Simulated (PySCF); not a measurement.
# C2H6OSi (SMILES O/C=C/[SiH3]): what the fields show

Input file:

```
import pyscf.grad
from pyscf import gto, dft

mol = gto.M(
    atom=[
    ('C', (-0.305489, 1.003746, 1.522361)),
    ('C', (-0.780418, -0.170890, 1.077704)),
    ('O', (-0.150770, 1.287870, 2.836974)),
    ('Si', (-0.988171, -0.545943, -0.728349)),
    ('H', (0.203088, 2.179615, 2.938810)),
    ('H', (-0.014301, 1.805140, 0.828765)),
    ('H', (-1.046789, -0.915329, 1.838284)),
    ('H', (-0.541261, 0.641565, -1.518967)),
    ('H', (-2.411031, -0.841786, -1.078423)),
    ('H', (-0.179271, -1.730199, -1.149836)),
],
    max_memory=3720,
    charge=0,
    verbose=3,
    basis='def2-tzvpd',
)

mf = dft.RKS(mol, xc='pbe0')
mf = mf.density_fit(auxbasis='def2-universal-jkfit')
mf.conv_tol = 1e-09
mf.max_cycle = 100
mf.grids.level = 3
mf.kernel()
if not mf.converged:
    mf = mf.newton().run(mf.mo_coeff, mf.mo_occ)

e_final = mf.e_tot
print('Final energy', e_final)
grad = mf.Gradients().kernel()
dip = mf.dip_moment()
pop, q = mf.mulliken_pop()
```

Command:

```sh
OMP_NUM_THREADS=2 python job.py
```

Geometry: B3LYP-D3(BJ)/def2-SVP.

Level of theory: PySCF 2.14.0, Gaussian-basis quantum chemistry of an isolated molecule with PySCF, energy and nuclear gradient, functional PBE0.

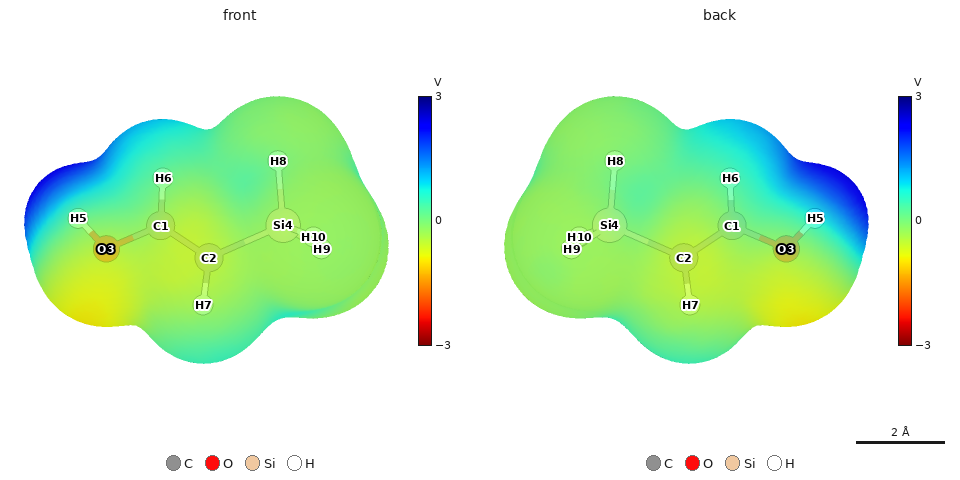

Figure 1. The molecular electrostatic potential painted on the density surface at 0.001 e/bohr³, seen from the front and from behind; red is negative and blue positive.

Question: Where is the surface potential most negative and most positive?

Answer: The most negative region (about −0.9 V) lies over O3, the most positive (about +2.4 V) over H5.

Question: How polar is the molecule by this calculation?

Answer: Its dipole moment is 2.21 D.

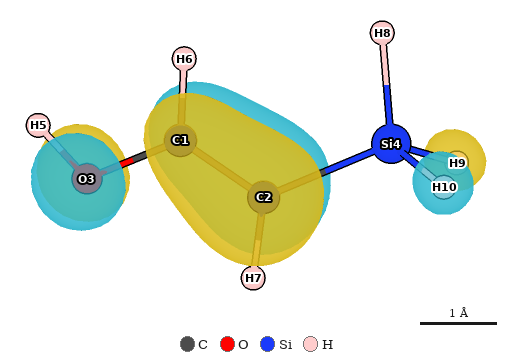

Figure 2. The HOMO at ±0.15 Å⁻³ᐟ² (yellow and cyan are the two phases), seen across its widest extent.

Question: Describe this orbital and give its energy.

Answer: By Hirshfeld shares it lies mainly on C2 (about 35 %), C1 (about 25 %) and O3 (about 20 %). Its energy is −6.98 eV.

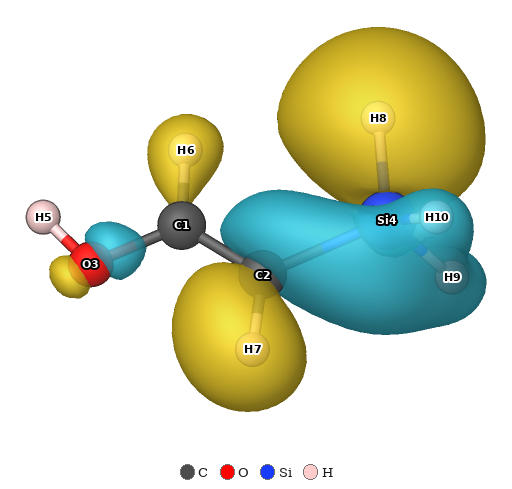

Figure 3. The HOMO−1 at ±0.08 Å⁻³ᐟ² (yellow and cyan are the two phases), seen at a tilt.

Question: What is the character of this orbital?

Answer: It lies mainly on Si4 (about 35 %), H8 (about 30 %), C2 (about 15 %) and H7 (about 5 %). Its energy is −9.38 eV.

Timing: the PySCF run behind this (10 atoms in its input) took 27 s of wall time on 2 threads of Arm Neoverse V1. The host was shared with other jobs.
